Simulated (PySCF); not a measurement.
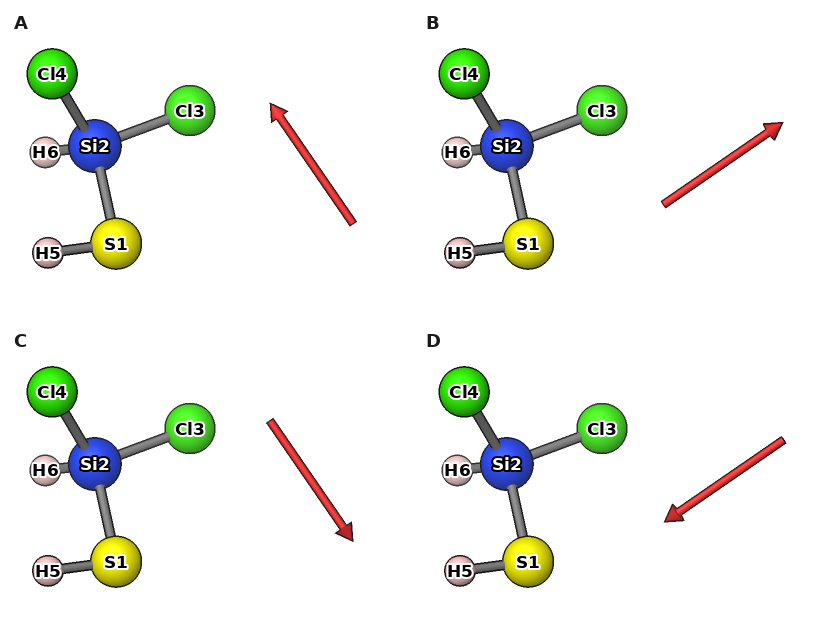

The same molecule four times, each with an arrow. The computed structure is the end point of a PBE0-D3(BJ)/def2-TZVP optimisation. No frequency run is at hand to confirm it as a minimum. Properties computed with WP04/pcSseg-2 in chloroform (IEF-PCM) (PySCF 2.14.0).

Which arrow points along the dipole moment, from the negative to the positive end?

Answer. D. The dipole moment is 2.08 D; it points from the side of Cl3 to the side of H5 (the outermost atoms at the two ends).

Time and hardware: the WP04/pcSseg-2 NMR shielding run behind this (6 atoms in its input) took 23 s of wall time on one thread of Arm Neoverse N1, with a peak memory of 0.81 GiB. The host was shared with other jobs, which can slow a run.
